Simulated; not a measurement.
# SrAgB in the AlB2 type: electron–phonon coupling and resistivity

Wanted: the electron–phonon coupling λ, α²F(ω) and the phonon-limited resistivity of SrAgB in the AlB2 type, on meshes from cheap to dear.

Main program and level: unnamed code; DFT PBE, scalar-relativistic, plane waves, PAW; PAW set soft_1.

The structure was built from a prototype and need not be the compound's stable phase.

### Step 1. Set-up

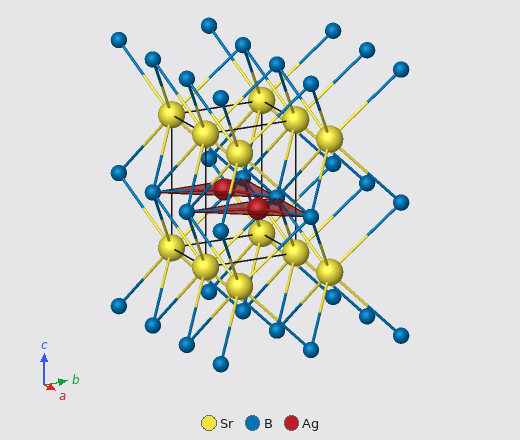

The cell as given, slightly off an axis (strontium yellow, boron blue, silver red). 2×1×1 cells are drawn. Some periodic images of atoms are drawn too.

### Step 2. Rough relaxation

Large forces or a large pressure at the start call for a first relaxation with loose thresholds.

input.yaml reads:

```yaml
crystal:
  lattice:
    - [4.45301, 0.0, 0.0]
    - [-2.2265, 3.85642, 0.0]
    - [0.0, 0.0, 4.67566]
  atoms:
    - { symbol: Sr, position: [0.0, 0.0, 0.0] }
    - { symbol: B, position: [0.33333333, 0.66666667, 0.5] }
    - { symbol: Ag, position: [0.66666667, 0.33333333, 0.5] }
kpoints:
  mp_grid: { grid: [6, 6, 4] }
hamiltonian:
  xc: pbe
  pseudopotentials: { kind: paw, paw: { folder: soft_1 } }
scf:
  occupations: { method: gaussian, width: 0.1 }
output:
  forces: true
  stress: true
  eigenvalues: true
relax:
  adjacent_minimum: "off"
  f_tol: 0.05
  max_steps: 80
  cell: { stress_tol: 0.5 }
```

On the command line:

```sh
$ dft run input.yaml --threads 4 --pin off --max-ram 12288MiB --backend cpu --events-out ev --progress --plain --runs-dir out
```

Numbers of over 12 decimals in the logs are rounded to 6 here.

Output:

```text
The last accepted step is kept in <dir> (removed where the run ends without a failure and the disk answers)
Engine: dft, x86_64-unknown-linux-gnu
Pseudopotentials: kind: paw
Pseudopotential: Sr, paw, valence charge 10, recommended cutoff 420 eV (normal), soft_1/Sr.paw
Pseudopotential: B, paw, valence charge 3, recommended cutoff 420 eV (normal), soft_1/B.paw
Pseudopotential: Ag, paw, valence charge 19, recommended cutoff 420 eV (normal), soft_1/Ag.paw
Functional definition: PBE
  parameter kappa = 0.804
  parameter beta = 0.066725
  exchange = pbe_x(kappa = kappa, mu = beta*pi^2/3)
  correlation = pbe_c(beta = beta)
Crystal: 3 atoms, lattice volume = 80.294 Å³
Basis set: ecut = 420 eV, 1545 PW (Γ), exchange–correlation on 60×60×64 points (8 copies of the dense FFT grid, shifted against one another)
Bands: 20, of which v1, the nominal top of the filled ones, is band 16 counted from 1 (15 counted from 0)
Symmetry: 12 space group operations
Space group: P-6m2 (ITA 187), of the structure as read, at distance tolerance 4.3e-5 Å
k-points: 21 of 144 (time reversal used)
Non-local potential: Sr, projectors of the file, l = 0: 3, l = 1: 2, l = 2: 2
Non-local potential: B, projectors of the file, l = 0: 2, l = 1: 2, l = 2: 1
Non-local potential: Ag, projectors of the file, l = 0: 3, l = 1: 2, l = 2: 2, l = 3: 1
PAW form: soft (Blöchl's): semilocal exchange-correlation on the pseudo side does not see the compensation charge
PAW one-centre angular grid: Sr, 110 points (default); XC on 64 Gauss nodes
PAW one-centre angular grid: B, 110 points (default); XC on 64 Gauss nodes
PAW one-centre angular grid: Ag, 590 points (default); XC on 64 Gauss nodes
Initial density: superposition of atomic densities (chi_scale 0.1, normalization cell, long waves kept (reshape's long-wave potential 0.00 eV rms))
Initial wavefunctions: pseudopotential atomic-orbital guess
Functional: x = pbe(κ = 0.804, μ = 0.219515), c = pbe(β = 0.066725)
SCF iter   1: F=—  HF=-11292.931949 eV  |F-HF|=—  |Δ(HF+E_count)|=         —  Δρ=1.51e-1  dr2=2.86e1  ethr=3.10e-3  ⟨swp⟩=7.0  Hψ=2523  notcnv=0
preconditioner: auto → Kerker (q_TF=auto, 2.340 Å⁻¹)  [metal: Δε(μ)=0.019 eV  Ē_g=4.286 eV  σ=0.100 eV  W_gap=0.11  n_scr=20 (ndim 8)  ℏωp=16.6 eV  f_vac=0.000  D(μ)=3.40/eV (n_scr^D=22)]
SCF iter   2: F=—  HF=-11290.331347 eV  |F-HF|=—  |Δ(HF+E_count)|=    2.60e0  Δρ=6.60e-2  dr2=6.73e0  ethr=3.10e-3  ⟨swp⟩=2.4  Hψ=998  notcnv=0  defer=4
preconditioner: auto → Resta (q_TF=auto, 2.340 Å⁻¹)  ε∞=5.4  [insulator: Δε(μ)=0.137 eV  Ē_g=9.291 eV  σ=0.100 eV  W_gap=0.66  n_scr=20 (ndim 8)  ℏωp=19.4 eV  f_vac=0.000  D(μ)=2.32/eV (n_scr^D=20)  ε∞_Penn≈5.4]
SCF iter   3: F=—  HF=-11289.325129 eV  |F-HF|=—  |Δ(HF+E_count)|=    1.01e0  Δρ=2.30e-2  dr2=9.37e-1  ethr=3.10e-3  ⟨swp⟩=2.9  Hψ=826  notcnv=0  defer=4
SCF iter   4: F=—  HF=-11289.110420 eV  |F-HF|=—  |Δ(HF+E_count)|=   2.15e-1  Δρ=5.06e-3  dr2=4.05e-2  ethr=2.93e-3  ⟨swp⟩=2.3  Hψ=667  notcnv=0  defer=3
SCF iter   5: F=—  HF=-11289.105391 eV  |F-HF|=—  |Δ(HF+E_count)|=   5.03e-3  Δρ=1.13e-3  dr2=1.58e-3  ethr=1.27e-4  ⟨swp⟩=2.0  Hψ=589  notcnv=0  defer=3
SCF iter   6: F=—  HF=-11289.105416 eV  |F-HF|=—  |Δ(HF+E_count)|=   2.52e-5  Δρ=2.91e-4  dr2=9.63e-5  ethr=4.93e-6  ⟨swp⟩=2.5  Hψ=710  notcnv=0  defer=3
SCF iter   7: F=—  HF=-11289.105409 eV  |F-HF|=—  |Δ(HF+E_count)|=   7.32e-6  Δρ=1.10e-4  dr2=1.18e-5  ethr=3.01e-7  ⟨swp⟩=2.0  Hψ=454  notcnv=0  defer=3
SCF iter   8: F=—  HF=-11289.105409 eV  |F-HF|=—  |Δ(HF+E_count)|=   3.22e-8  Δρ=2.48e-5  dr2=1.03e-6  ethr=3.69e-8  ⟨swp⟩=2.0  Hψ=558  notcnv=0  defer=3
SCF iter   9: F=-11289.105409 eV  HF=-11289.105409 eV  |F-HF|=1.24e-9  |Δ(HF+E_count)|=   1.55e-7  Δρ=3.35e-6  dr2=9.50e-9  ethr=3.13e-10  ⟨swp⟩=8.8  Hψ=2356  notcnv=0
SCF 1 converged in 9 iterations: F = -11289.105409 eV  dr2 = 9.50e-9
  greatest PAW one-centre occupation: 1.002 electrons in one spin orbital (limit 2), on the Ag atom at site 2 (counted from 0), in its partial waves of l = 0
relax step   1: F+E_penalty+E_count = -11289.10540883 eV  Δ(F+E_penalty+E_count) = +0.000e0 eV  max|allowed force component| = 5.903e-17 eV/Å  Δτ_max = 0.0000 Å  P = -8.321 GPa  Ω = 80.294 Å³  (9 SCF iters, dr2 threshold 1.00e-7 eV, accepted)
Crystal: 3 atoms, lattice volume = 69.983 Å³
Basis set: ecut = 420 eV, 1353 PW (Γ), exchange–correlation on 60×60×64 points (8 copies of the dense FFT grid, shifted against one another)
Initial density: handed on by an earlier stage of this run
Initial wavefunctions: those handed on with the density
iter 1 solved again at ethr=1.83e-3 eV; its pass at ethr=3.10e-3 eV (dr2=5.86e-1 eV) is discarded
SCF iter   1: F=—  HF=-11289.698099 eV  |F-HF|=—  |Δ(HF+E_count)|=         —  Δρ=2.20e-2  dr2=5.90e-1  ethr=1.83e-3  ⟨swp⟩=1.0  Hψ=2737  notcnv=0
preconditioner: auto → Kerker (q_TF=auto, 2.395 Å⁻¹)  [metal: Δε(μ)=0.012 eV  Ē_g=10.136 eV  σ=0.100 eV  W_gap=0.07  n_scr=20 (ndim 8)  ℏωp=20.8 eV  f_vac=0.000  D(μ)=3.03/eV (n_scr^D=22)]
SCF iter   2: F=—  HF=-11289.579858 eV  |F-HF|=—  |Δ(HF+E_count)|=   1.18e-1  Δρ=7.07e-3  dr2=3.55e-2  ethr=1.83e-3  ⟨swp⟩=2.0  Hψ=648  notcnv=0
SCF iter   3: F=—  HF=-11289.571668 eV  |F-HF|=—  |Δ(HF+E_count)|=   8.19e-3  Δρ=3.43e-3  dr2=1.49e-2  ethr=1.11e-4  ⟨swp⟩=2.0  Hψ=863  notcnv=0
SCF iter   4: F=—  HF=-11289.567169 eV  |F-HF|=—  |Δ(HF+E_count)|=   4.50e-3  Δρ=9.55e-4  dr2=9.08e-4  ethr=4.66e-5  ⟨swp⟩=2.5  Hψ=654  notcnv=0  defer=1
SCF iter   5: F=—  HF=-11289.566940 eV  |F-HF|=—  |Δ(HF+E_count)|=   2.29e-4  Δρ=2.66e-4  dr2=5.83e-5  ethr=2.84e-6  ⟨swp⟩=2.5  Hψ=693  notcnv=0  defer=1
SCF iter   6: F=—  HF=-11289.566943 eV  |F-HF|=—  |Δ(HF+E_count)|=   3.46e-6  Δρ=5.57e-5  dr2=3.30e-6  ethr=1.82e-7  ⟨swp⟩=2.4  Hψ=672  notcnv=0  defer=1
SCF iter   7: F=—  HF=-11289.566944 eV  |F-HF|=—  |Δ(HF+E_count)|=   3.39e-7  Δρ=1.62e-5  dr2=3.92e-7  ethr=9.37e-10  ⟨swp⟩=8.9  Hψ=2170  notcnv=0
SCF iter   8: F=-11289.566944 eV  HF=-11289.566944 eV  |F-HF|=3.04e-9  |Δ(HF+E_count)|=   1.40e-8  Δρ=4.59e-6  dr2=3.09e-8  ethr=9.37e-10  ⟨swp⟩=5.3  Hψ=1577  notcnv=0
SCF 2 converged in 8 iterations: F = -11289.566944 eV  dr2 = 3.09e-8
relax step   2: F+E_penalty+E_count = -11289.56694352 eV  Δ(F+E_penalty+E_count) = -4.615e-1 eV  max|allowed force component| = 1.253e-16 eV/Å  Δτ_max = 0.0000 Å  P = -5.097 GPa  Ω = 69.983 Å³  energy of the carried Pulay correction = +2.262e-3 eV  (8 SCF iters, dr2 threshold 3.00e-7 eV, accepted)
Crystal: 3 atoms, lattice volume = 61.701 Å³
Basis set: ecut = 420 eV, 1215 PW (Γ), exchange–correlation on 60×60×64 points (8 copies of the dense FFT grid, shifted against one another)
iter 1 solved again at ethr=1.88e-3 eV; its pass at ethr=3.10e-3 eV (dr2=6.01e-1 eV) is discarded
SCF iter   1: F=—  HF=-11289.854105 eV  |F-HF|=—  |Δ(HF+E_count)|=         —  Δρ=2.45e-2  dr2=6.07e-1  ethr=1.88e-3  ⟨swp⟩=1.0  Hψ=2646  notcnv=0
preconditioner: auto → Kerker (q_TF=auto, 2.445 Å⁻¹)  [metal: Δε(μ)=0.026 eV  Ē_g=10.537 eV  σ=0.100 eV  W_gap=0.14  n_scr=20 (ndim 8)  ℏωp=22.2 eV  f_vac=0.000  D(μ)=3.19/eV (n_scr^D=22)]
SCF iter   2: F=—  HF=-11289.726127 eV  |F-HF|=—  |Δ(HF+E_count)|=   1.28e-1  Δρ=7.69e-3  dr2=3.76e-2  ethr=1.88e-3  ⟨swp⟩=2.0  Hψ=676  notcnv=0
SCF iter   3: F=—  HF=-11289.717405 eV  |F-HF|=—  |Δ(HF+E_count)|=   8.72e-3  Δρ=3.77e-3  dr2=1.37e-2  ethr=1.17e-4  ⟨swp⟩=2.0  Hψ=844  notcnv=0
SCF iter   4: F=—  HF=-11289.713576 eV  |F-HF|=—  |Δ(HF+E_count)|=   3.83e-3  Δρ=9.64e-4  dr2=7.96e-4  ethr=4.28e-5  ⟨swp⟩=2.2  Hψ=603  notcnv=0  defer=1
SCF iter   5: F=—  HF=-11289.713393 eV  |F-HF|=—  |Δ(HF+E_count)|=   1.83e-4  Δρ=2.46e-4  dr2=3.94e-5  ethr=2.49e-6  ⟨swp⟩=2.7  Hψ=714  notcnv=0  defer=1
SCF iter   6: F=—  HF=-11289.713387 eV  |F-HF|=—  |Δ(HF+E_count)|=   5.44e-6  Δρ=4.24e-5  dr2=1.42e-6  ethr=1.23e-7  ⟨swp⟩=2.6  Hψ=676  notcnv=0  defer=1
SCF iter   7: F=-11289.713388 eV  HF=-11289.713388 eV  |F-HF|=2.09e-8  |Δ(HF+E_count)|=   4.56e-7  Δρ=1.20e-5  dr2=1.51e-7  ethr=9.37e-10  ⟨swp⟩=8.7  Hψ=2131  notcnv=0
SCF 3 converged in 7 iterations: F = -11289.713388 eV  dr2 = 1.51e-7
relax step   3: F+E_penalty+E_count = -11289.71338776 eV  Δ(F+E_penalty+E_count) = -1.464e-1 eV  max|allowed force component| = 1.326e-16 eV/Å  Δτ_max = 0.0000 Å  P = +1.131 GPa  Ω = 61.701 Å³  energy of the carried Pulay correction = +4.331e-3 eV  (7 SCF iters, dr2 threshold 3.00e-7 eV, accepted)
[...]
relax step   4: F+E_penalty+E_count = -11289.74242006 eV  Δ(F+E_penalty+E_count) = -2.903e-2 eV  max|allowed force component| = 3.277e-16 eV/Å  Δτ_max = 0.0000 Å  P = +0.880 GPa  Ω = 62.192 Å³  energy of the carried Pulay correction = +4.234e-3 eV  (6 SCF iters, dr2 threshold 3.00e-7 eV, accepted)
[...]
relax step   5: F+E_penalty+E_count = -11289.74645243 eV  Δ(F+E_penalty+E_count) = -4.032e-3 eV  max|allowed force component| = 1.877e-16 eV/Å  Δτ_max = 0.0000 Å  P = -0.206 GPa  Ω = 63.464 Å³  energy of the carried Pulay correction = +3.921e-3 eV  (6 SCF iters, dr2 threshold 3.00e-7 eV, accepted)
Basis set: ecut = 420 eV, 1263 PW (Γ), exchange–correlation on 54×54×64 points (8 copies of the dense FFT grid, shifted against one another)
Initial wavefunctions: pseudopotential atomic-orbital guess (no wavefunctions were taken with the density)
iter 1 solved again at ethr=3.51e-6 eV; its pass at ethr=3.10e-3 eV (dr2=1.12e-3 eV) is discarded
SCF iter   1: F=—  HF=-11289.743930 eV  |F-HF|=—  |Δ(HF+E_count)|=         —  Δρ=2.65e-4  dr2=6.94e-6  ethr=3.51e-6  ⟨swp⟩=3.7  Hψ=3590  notcnv=0
eigensolver tolerance schedule: the retry pair's looser diagonalisation over-reported the residual by 160.70 of it (diagonalisation noise at 0.22 of the residual, at the tolerance the schedule requests for it); recorded, not acted on — ethr = c·dr2/N_el stays at c = 1.0e-1
preconditioner: auto → Kerker (q_TF=auto, 2.434 Å⁻¹)  [metal: Δε(μ)=0.058 eV  Ē_g=10.695 eV  σ=0.100 eV  W_gap=0.32  n_scr=20 (ndim 8)  ℏωp=21.9 eV  f_vac=0.000  D(μ)=2.70/eV (n_scr^D=22)]
SCF iter   2: F=—  HF=-11289.743915 eV  |F-HF|=—  |Δ(HF+E_count)|=   1.52e-5  Δρ=1.34e-4  dr2=2.86e-6  ethr=2.17e-8  ⟨swp⟩=2.0  Hψ=751  notcnv=0
SCF iter   3: F=—  HF=-11289.743921 eV  |F-HF|=—  |Δ(HF+E_count)|=   6.23e-6  Δρ=5.42e-5  dr2=3.75e-7  ethr=8.95e-9  ⟨swp⟩=2.2  Hψ=547  notcnv=0
SCF iter   4: F=—  HF=-11289.743922 eV  |F-HF|=—  |Δ(HF+E_count)|=   7.84e-7  Δρ=4.79e-6  dr2=1.04e-8  ethr=1.17e-9  ⟨swp⟩=2.0  Hψ=584  notcnv=0
SCF iter   5: F=-11289.743922 eV  HF=-11289.743922 eV  |F-HF|=2.18e-11  |Δ(HF+E_count)|=   4.98e-9  Δρ=8.67e-7  dr2=8.99e-10  ethr=9.37e-12  ⟨swp⟩=6.4  Hψ=1984  notcnv=0
SCF 6 converged in 5 iterations: F = -11289.743922 eV  dr2 = 8.99e-10
relax step   6: F+E_penalty+E_count = -11289.74392178 eV  Δ(F+E_penalty+E_count) = +2.531e-3 eV  max|allowed force component| = 1.854e-16 eV/Å  Δτ_max = 0.0000 Å  P = -0.224 GPa  Ω = 63.464 Å³  stress off target by 4.73e-1 GPa  SCF on the basis re-selected at this cell (its energy is not comparable with the rows above)  (5 SCF iters)
basis re-selected at this cell: Δ(F+E_penalty+E_count) = +2.531e-3 eV, ΔP = -0.018 GPa vs the last step (what re-selecting the basis moved, of the pressure what is left beyond the Pulay correction that the steps carried, after the strain that the cell walked since its last selection, with what the two solves' SCF thresholds leave and, on support functions, any second-order correction that the steps lacked; it is no measure of the basis error at this ecutwfc). The dense FFT grid was sized anew with the basis: this SCF ran on 27×27×32 points, the steps before it on 30×30×32, so part of this shift can come from that change (see relax.cell in the input reference). [rest of the remark cut]
SCF converged after 5 iterations
Free energy (F): -11289.743922 eV
Harris-Foulkes:  -11289.743922 eV  (|F-HF|=2.18e-11)
Internal energy: -11289.730435 eV  (E = F + TS)
E sigma→0 (E₀):  -11289.737179 eV
Entropy (-TS):   -0.013486 eV (-4.495 meV/atom)
Fermi energy:    10.124151 eV
--- Per-component energies (eV) ---
  E_band       = -443.664244
  E_kinetic    = 741.104041
  E_local      = -3834.728863  (includes V_loc(G=0)·N_el)
  E_nonlocal   = 272.996070
  E_hartree    = 1656.154281
  E_xc         = -365.495688
  E_vxc        = -393.356007  (∫ρ·V_xc dr)
  E_paw        = -6721.567617  (= ΣΔE_a)
  E_vpaw       = -541.989179  (= ΣTr[D̂ρ^β])
  E_aug_tail   = 0.000351  (compensation charges beyond the density's cutoff)
  E_ewald      = -3038.193011
  E_smearing   = -0.013486  (= −TS)
  E_closure    = -0.000000  (closes the sum)
  Σ components = -11289.743922   (vs F -11289.743922, Δ=0.00e0)
--- Forces (eV/Å), atoms counted from 1 ---
  atom   1  Sr    -0.00000000     0.00000000     0.00000000
  atom   2  B      0.00000000    -0.00000000     0.00000000
  atom   3  Ag    -0.00000000     0.00000000    -0.00000000
  max |Σ_I F_I| component: 2.21e-16 eV/Å
--- Stress (GPa, compression-positive) ---
       -0.099677      -0.000000      -0.000000
       -0.000000      -0.099677      -0.000000
       -0.000000      -0.000000      -0.473408
  P = ⅓ Tr σ = -0.2243 GPa (-2.243 kbar)
--- Band table (eV; the first three rows and the last of 21) ---
  k-point 0: bands = [... 12 lower, 5.1794, 5.1794, 9.7345, 11.2346, 11.9785, 11.9785, 13.7443, 15.1186]
  k-point 1: bands = [... 12 lower, 5.1711, 5.1711, 8.1594, 12.3377, 12.3377, 12.4442, 14.2708, 14.3851]
  k-point 2: bands = [... 12 lower, 5.1598, 5.6107, 6.8587, 12.9600, 12.9600, 13.1356, 13.8673, 13.8673]
  k-point 20: bands = [... 12 lower, 5.0103, 6.7677, 6.9231, 8.7564, 10.0878, 10.9246, 15.5726, 15.6136]
--- Relaxed structure (5 steps of the walk, 5 accepted, 1 SCFs on fresh bases) ---
  F+E_penalty+E_count = -11289.74392178 eV   max|allowed force component| = 1.854e-16 eV/Å   (the final SCF, on the basis selected at the relaxed cell)
  cell:  # Å, volume = 63.4644 Å³
    - [3.964470, -2.570045316435139e-6, 0]
    - [-1.982233, 3.433333, -8.027779154244838e-18]
    - [0.0, -9.733159999761474e-18, 4.662616]
  atoms:
    - { symbol: Sr, position: [0, 0, 0] }
    - { symbol: B, position: [0.333333, 0.666667, 0.500000] }
    - { symbol: Ag, position: [0.666667, 0.333333, 0.500000] }
```

Wall time 6.7 s (4 threads of Intel Xeon Platinum 8488C (Sapphire Rapids), shared host); peak memory 0.46 GiB; 24 s of CPU time.

Step by step:

```
step  energy less that of the first step (eV)  largest force component (eV/Å)  pressure (GPa)  volume (Å³)
   1                                   0.0000                          0.0000           -8.32        80.29
   2                                  -0.4615                          0.0000           -5.10        69.98
   3                                  -0.6080                          0.0000            1.13        61.70
   4                                  -0.6370                          0.0000            0.88        62.19
   5                                  -0.6410                          0.0000           -0.21        63.46
  6*                                  -0.6385                          0.0000           -0.22        63.46
```

Relaxation steps marked * repeat the geometry before them on a plane-wave basis chosen anew for their cell, so energy and pressure can jump there.

The run keeps the 12 symmetry operations that it works with, so distortions that break them were not tested.

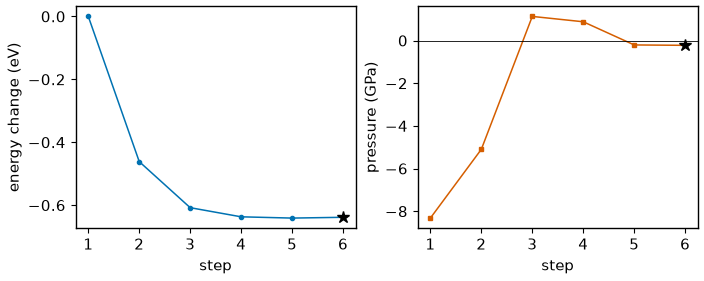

Energy and pressure along the relaxation. Stars mark steps on a basis chosen anew.

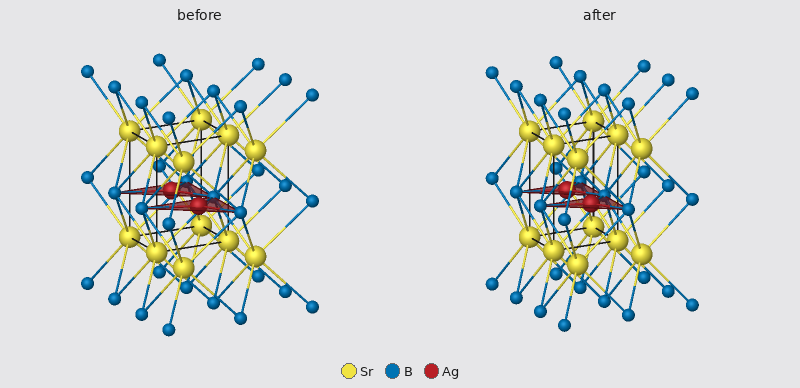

Before and after, at one scale.

```
conventional cell, symmetrised  before  after   change
                         a (Å)   4.453  3.964  -11.0 %
                         b (Å)   4.453  3.964  -11.0 %
                         c (Å)   4.676  4.663   -0.3 %
              volume (Å³/atom)   26.76  21.15  -21.0 %
```

The relaxed structure:

```cif
data_structure
_symmetry_space_group_name_H-M 'P 1'
_symmetry_Int_Tables_number 1
_cell_length_a 3.9645
_cell_length_b 3.9645
_cell_length_c 4.6626
_cell_angle_alpha 90.000
_cell_angle_beta 90.000
_cell_angle_gamma 120.000
_cell_volume 63.46
loop_
_atom_site_label
_atom_site_type_symbol
_atom_site_fract_x
_atom_site_fract_y
_atom_site_fract_z
_atom_site_occupancy
Sr1 Sr 0.00000 0.00000 0.00000 1
B2 B 0.33333 0.66667 0.50000 1
Ag3 Ag 0.66667 0.33333 0.50000 1
```

This step gave:

| Property | Result |
| --- | --- |
| pressure | -0.2243 GPa |
| volume per atom | 21.15 Å³/atom |
| metallic on mesh | yes |
| gap on the k-mesh | 0 eV |

The largest force is now zero by symmetry and the largest stress component 0.47 GPa.

### Step 3. Relaxing cell and atoms

The structure is brought to rest under this functional.

input.yaml, the sections that differ from step 2:

```yaml
crystal:
  lattice:
    - [3.9644695527, -2.57e-06, 0.0]
    - [-1.9822325506, 3.4333326302, 0.0]
    - [0.0, 0.0, 4.6626164627]
  atoms:
    - { symbol: Sr, position: [0.0, 0.0, 0.0] }
    - { symbol: B, position: [0.3333333333, 0.6666666667, 0.5] }
    - { symbol: Ag, position: [0.6666666667, 0.3333333333, 0.5] }
kpoints:
  mp_grid: { grid: [9, 9, 6] }
relax:
  adjacent_minimum: "off"
  f_tol: 0.005
  max_steps: 80
  cell: { stress_tol: 0.05 }
# hamiltonian, scf, output: as in step 2
```

Output:

```text
[the first part of the log is left out]
  E_vxc        = -393.331754  (∫ρ·V_xc dr)
  E_paw        = -6721.674172  (= ΣΔE_a)
  E_vpaw       = -542.151084  (= ΣTr[D̂ρ^β])
  E_aug_tail   = 0.000358  (compensation charges beyond the density's cutoff)
  E_ewald      = -3051.313710
  E_smearing   = -0.014457  (= −TS)
  E_closure    = 0.000000  (closes the sum)
  Σ components = -11289.703673   (vs F -11289.703673, Δ=0.00e0)
[...]
--- Stress (GPa, compression-positive) ---
       -0.014263       0.000000      -0.000000
        0.000000      -0.014263       0.000000
       -0.000000       0.000000      -0.044051
  P = ⅓ Tr σ = -0.0242 GPa (-0.242 kbar)
--- Band table (eV; the first three rows and the last of 48) ---
[...]
--- Relaxed structure (4 steps of the walk, 4 accepted, 1 SCFs on fresh bases) ---
[...]
cell:  # Å, volume = 63.1131 Å³
    - [4.018052, -2.6047728748860237e-6, 0]
    - [-2.009024, 3.479736, -1.1668698102868668e-18]
    - [0, -1.5846604373284656e-18, 4.513958]
  atoms:
    - { symbol: Sr, position: [0, 0, 0] }
    - { symbol: B, position: [0.333333, 0.666667, 0.500000] }
    - { symbol: Ag, position: [0.666667, 0.333333, 0.500000] }
```

Wall time 8.7 s (4 threads); peak memory 0.5 GiB.

The steps of the relaxation:

```
step  energy less that of the first step (eV)  largest force component (eV/Å)  pressure (GPa)  volume (Å³)
   1                                   0.0000                          0.0000           -0.13        63.46
   2                                  -0.0056                          0.0000            0.37        62.82
   3                                  -0.0072                          0.0000           -0.43        63.56
   4                                  -0.0080                          0.0000           -0.02        63.11
   5                                  -0.0080                          0.0000           -0.02        63.11
```

The log counts 1 steps on a newly chosen plane-wave basis, not all of them marked here; energy and pressure can jump at such steps.

```
conventional cell, symmetrised  before  after  change
                         a (Å)   3.964  4.018  +1.4 %
                         b (Å)   3.964  4.018  +1.4 %
                         c (Å)   4.663  4.514  -3.2 %
              volume (Å³/atom)   21.15  21.04  -0.6 %
```

The relaxed structure:

```
Sr B Ag
1.0
     4.01805    0.00000    0.00000
    -2.00902    3.47974    0.00000
     0.00000    0.00000    4.51396
Sr B Ag
1 1 1
Direct
  0.00000 0.00000 0.00000
  0.33333 0.66667 0.50000
  0.66667 0.33333 0.50000
```

Numbers from this step:

- pressure: -0.02419 GPa
- volume per atom: 21.04 Å³/atom

The largest force is now zero by symmetry and the largest stress component 0.044 GPa.

(Part 1 of 4 ends here.)

[Logs are printed without paths, hosts, clocks, repeated set-up lines and the standing remarks that a program may print on its own settings, such as how far it seeks lower states.]

[Hosts, paths, dates, database ids (printed as entryN), source tags and the programs' standing remarks are cut or masked in the printed files.]
